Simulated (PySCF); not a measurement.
# Run report: SiH$_{3}$Cl, geometry relaxation

System: SiH$_{3}$Cl (chlorosilane), SMILES [SiH3]Cl.
Method: PBE0-D3(BJ)/def2-SVP geometry optimisation, gas phase (PySCF 2.14.0).

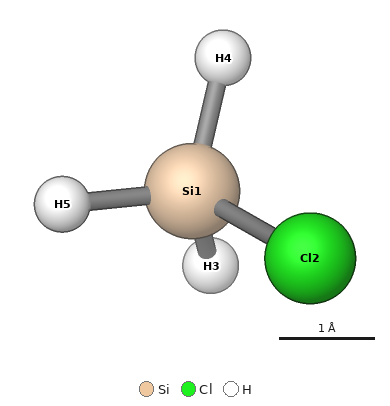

Figure 1. The starting structure (ball-and-stick view, seen at a tilt; atoms are numbered from 1 in the order of the input).

## Input file
```
{"job": {"xc": "PBE0", "basis": "def2-SVP", "d3": "d3bj", "grid": 1, "kind": "geom"}, "charge": 0, "multiplicity": 1}
Si    -0.125413    -0.005549    -0.011848
Cl     1.881133     0.097987     0.058796
H     -0.495441    -1.007251    -1.005109
H     -0.635920     1.307988    -0.386619
H     -0.607115    -0.387470     1.310410
```

The first line tells a small driver script what to run in PySCF; the rest is the geometry in Å.

Machine: 1 CPU thread, shared host.

Launched with:
```bash
OMP_NUM_THREADS=1 python <driver script> task.json out
```

## The program's output
```
step   0  E = -751.01399612  max force = 0.025570
step   1  E = -751.01631260  max force = 0.007146
step   2  E = -751.01645240  max force = 0.000706
step   3  E = -751.01645410  max force = 0.000027
optimisation converged
```

## Trajectory as extended XYZ (Å, eV, eV/Å), 4 frames, from step=0 to step=3
```
5
Properties=species:S:1:pos:R:3:forces:R:3 step=0 energy=-20436.13175
Si   -0.1254   -0.0056   -0.0118   -0.4474  -0.0252  -0.0141
Cl    1.8811    0.0980    0.0588    1.3149   0.0693   0.0461
H    -0.4954   -1.0072   -1.0051   -0.2550  -0.4092  -0.4071
H    -0.6359    1.3080   -0.3866   -0.3112   0.5286  -0.1604
H    -0.6071   -0.3875    1.3104   -0.3013  -0.1634   0.5354
5
Properties=species:S:1:pos:R:3:forces:R:3 step=1 energy=-20436.19479
Si   -0.1149   -0.0027   -0.0138    0.3015   0.0154   0.0079
Cl    1.9687    0.1053    0.0600   -0.3675  -0.0188  -0.0122
H    -0.5124   -1.0209   -1.0249    0.0231  -0.0004   0.0000
H    -0.6546    1.3311   -0.3971    0.0216   0.0033   0.0010
H    -0.6265   -0.3928    1.3289    0.0213   0.0005   0.0032
5
Properties=species:S:1:pos:R:3:forces:R:3 step=2 energy=-20436.19859
Si   -0.1138   -0.0032   -0.0133    0.0169   0.0007   0.0003
Cl    1.9515    0.1046    0.0611   -0.0363  -0.0015  -0.0006
H    -0.5091   -1.0222   -1.0251    0.0064   0.0057   0.0054
H    -0.6528    1.3314   -0.3966    0.0066  -0.0071   0.0021
H    -0.6250   -0.3938    1.3300    0.0064   0.0022  -0.0072
5
Properties=species:S:1:pos:R:3:forces:R:3 step=3 energy=-20436.19864
Si   -0.1143   -0.0033   -0.0133    0.0002  -0.0001  -0.0003
Cl    1.9491    0.1050    0.0622    0.0014   0.0005   0.0008
H    -0.5076   -1.0222   -1.0253   -0.0002   0.0000  -0.0001
H    -0.6525    1.3310   -0.3967   -0.0006  -0.0003  -0.0001
H    -0.6250   -0.3942    1.3295   -0.0008  -0.0002  -0.0004
```

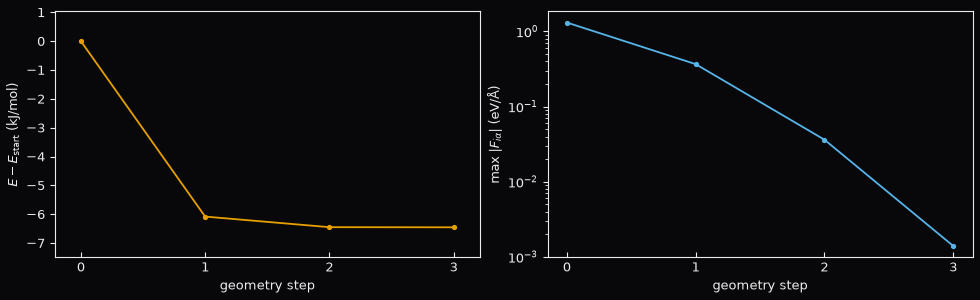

Figure 2. Progress of the relaxation, step by step (steps are counted from 0).

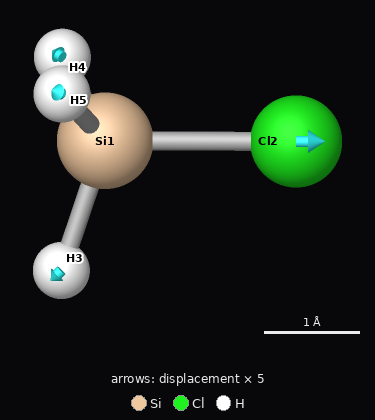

Figure 3. The starting structure with the displacements as teal arrows, magnified 5 times (ball-and-stick view, seen at a tilt). The two geometries are laid on each other by the best rigid fit. The energy falls by 6.45 kJ/mol in 3 geometry steps. The largest force component goes from 1.3 to 0.0014 eV/Å. Cl2 moves most after the best rigid fit: 0.062 Å. By element the largest moves are Cl 0.062 Å, H 0.033 Å, Si 0.005 Å. Distances before and after: Si1–Cl2 2.010 → 2.068 Å, Si1–H3 1.458 → 1.489 Å. (Atoms are counted from 1 in the order of the input.)

## Key numbers

- outcome: converged
- total energy: −751.016454 hartree
- dipole moment: 1.38 D
- point group: C3v
- wall time: 3.1 s
- peak memory: 0.28 GiB

Hardware: one thread of Intel Xeon at 2.8 GHz. The machine was shared with other jobs.
